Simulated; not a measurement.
System: Ag wire along [100], 12 atoms a period.

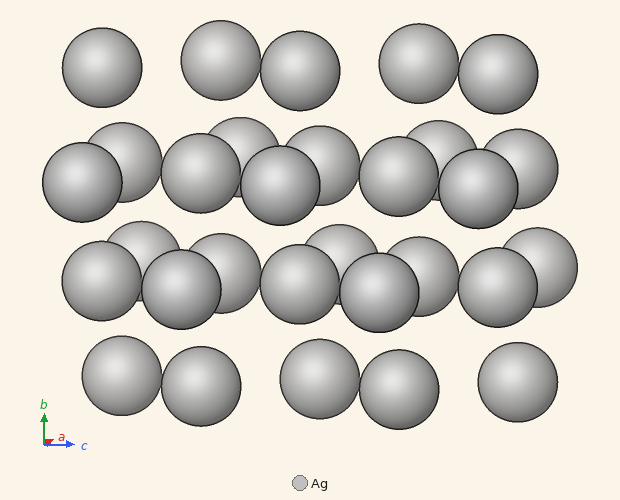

The structure (silver light grey). 1×1×2 cells are drawn. Some periodic images of atoms are drawn too.

The cell holds 12 atoms: 12 Ag. Cell: a = 13.025 Å, b = 13.025 Å, c = 3.915 Å, α = 90.0°, β = 90.0°, γ = 90.0°. Vacuum lies along a and b. The structure's axis is c.

```xyz
12
Lattice="13.0250 0.0000 0.0000 0.0000 13.0250 0.0000 0.0000 0.0000 3.9148" Properties=species:S:1:pos:R:3
Ag    3.4215    7.5418    0.0000
Ag    5.4466    5.4466    0.0000
Ag    5.4832    9.6035    0.0000
Ag    7.5418    3.4215    0.0000
Ag    7.5784    7.5784    0.0000
Ag    9.6035    5.4832    0.0000
Ag    3.4215    5.4832    1.9574
Ag    5.4832    3.4215    1.9574
Ag    5.4466    7.5784    1.9574
Ag    7.5784    5.4466    1.9574
Ag    7.5418    9.6035    1.9574
Ag    9.6035    7.5418    1.9574
```

Level of theory: DFT PBE, plane waves, PAW; bands of a perfect wire; PAW set soft_1. Settings: cutoff 420 eV, 1×1×21 k-mesh, smearing width 0.05 eV, PAW set soft 1.

Question: Predict the electronic bands.

An even count of 228 valence electrons could fill 114 bands, but bands overlap in energy here, so the system is a metal. Of the bands kept, 2 cross the Fermi level on this path.

The electronic bands at the labelled points (eV, zero at the Fermi level):

| point | band 111 | band 112 | band 113 | band 114 | band 115 | band 116 | band 117 | band 118 |
| --- | --- | --- | --- | --- | --- | --- | --- | --- |
| Γ | -2.83 | -2.37 | -1.47 | -1.28 | 0.17 | 0.17 | 1.02 | 1.02 |
| Z | -1.21 | -1.21 | -0.64 | -0.64 | 0.72 | 0.72 | 0.86 | 0.86 |

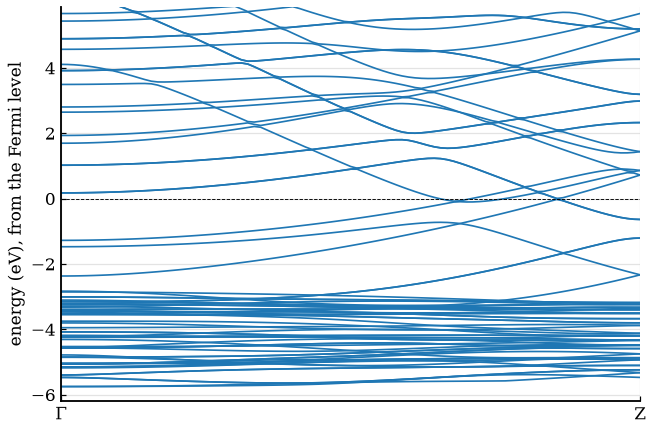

Electronic bands along the path.

Run time: 80 s on 4 threads of Arm Neoverse V2, shared host (SCF, bands and DOS, PBE, Ag, 12 atoms, k-mesh 1×1×21, cutoff 420 eV).

[Logs are printed without paths, hosts, clocks, repeated set-up lines and the standing remarks that a program may print on its own settings, such as how far it seeks lower states.]

[Hosts, paths, dates, database ids (printed as entryN), source tags and the programs' standing remarks are cut or masked in the printed files.]
